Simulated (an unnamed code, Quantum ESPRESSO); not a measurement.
## GaN [001], rock salt: uniaxial strain and lateral response

The c axis is held at a set length while the cell relaxes sideways. How do the lateral strain and the stress follow? The strained cell has c along the load; unstrained it is a = 2.9853 Å, b = 2.9853 Å, c = 4.2218 Å, α = 90.00°, β = 90.00°, γ = 90.00°, with 4 atoms. The symmetry of the cell is held, so distortions that would lower it, which this phase may prefer, aren't tested.

Calculated with Quantum ESPRESSO 7.5, PBEsol, PseudoDojo 0.4.1 norm-conserving potentials, cutoff 1170 eV, Fermi–Dirac smearing 0.02 eV, k-mesh 9×9×7, no spin polarisation, no spin-orbit coupling.

Relaxed positions at 0 %:

```csv
atom,x,y,z
Ga,0.0000,0.0000,0.0000
Ga,0.5000,0.5000,0.5000
N,0.0000,0.0000,0.5000
N,0.5000,0.5000,0.0000
```

| ε_c (%) | a (Å) | c (Å) | ε_a (%) | σ (GPa, tension positive) |
| --- | --- | --- | --- | --- |
| −3 | 3.0170 | 4.0952 | 1.064 | −8.58 |
| −1 | 2.9952 | 4.1796 | 0.331 | −2.60 |
| 0 | 2.9853 | 4.2218 | 0.000 | 0.02 |
| 1 | 2.9760 | 4.2640 | −0.312 | 2.38 |
| 2 | 2.9672 | 4.3063 | −0.605 | 4.53 |
| 3 | 2.9590 | 4.3485 | −0.881 | 6.46 |

**Question.** Fit both responses and give the free strain and the stress at −2 %, a row left out above.

Least squares with y = y0 + y1 ε + y2 ε² (ε in %) gives ε_a = 0.000 + (−0.3237) ε + (0.0102) ε² and σ = 0.01 + (2.504) ε + (−0.119) ε² GPa. The linear terms put the ratio of free to applied strain at −0.324 and the Young modulus at 250 GPa.

At −2 % the free strain comes out as 0.688 %. The run itself gives 0.685 %, so the estimate misses by 0.003 %; the fitted rows themselves lie up to 0.003 % off the law.

The stress comes out as −5.47 GPa. The run itself gives −5.46 GPa, so the estimate misses by 0.01 GPa, a rounding's worth.

Along a cube axis ν = C12/(C11 + C12) and Y = (C11 − C12)(C11 + 2C12)/(C11 + C12), so C11 = Y(1 − ν)/[(1 + ν)(1 − 2ν)] = 363 GPa and C12 = 174 GPa.

The negative ε² term means that the crystal stiffens in compression and softens in tension.

The same fit over all rows at other levels or in other programs gives the strain ratio = −0.322 with PBEsol (unnamed code) and −0.321 with PBEsol (Quantum ESPRESSO, GBRV).

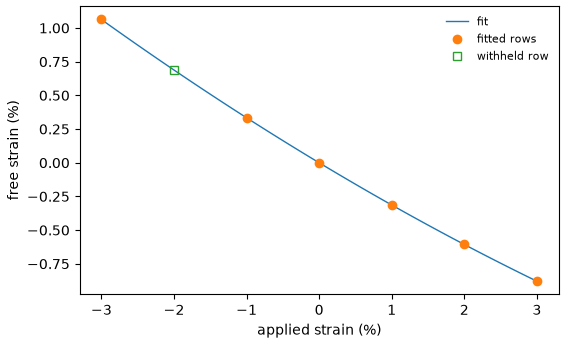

The fitted law, the rows behind it and the withheld row.

Measured cost of this study's runs, whether or not they are used above (PBEsol, GaN), on shared hosts:

| program | run | atoms | k-mesh | cutoff | hardware | runs | wall time |
| --- | --- | --- | --- | --- | --- | --- | --- |
| unnamed code | cell relaxation | 2 | 11×11×11 | 600 eV | 4 threads of Arm Neoverse V1 | 1 | 2.4 s |
| unnamed code | cell relaxation and bands | 4 | 9×9×7 | 600 eV | 4 threads of Arm Neoverse V1 | 7 | 4.8 to 7.9 s each |

[Logs are printed without paths, hosts, clocks, repeated set-up lines and the standing remarks that a program may print on its own settings, such as how far it seeks lower states.]
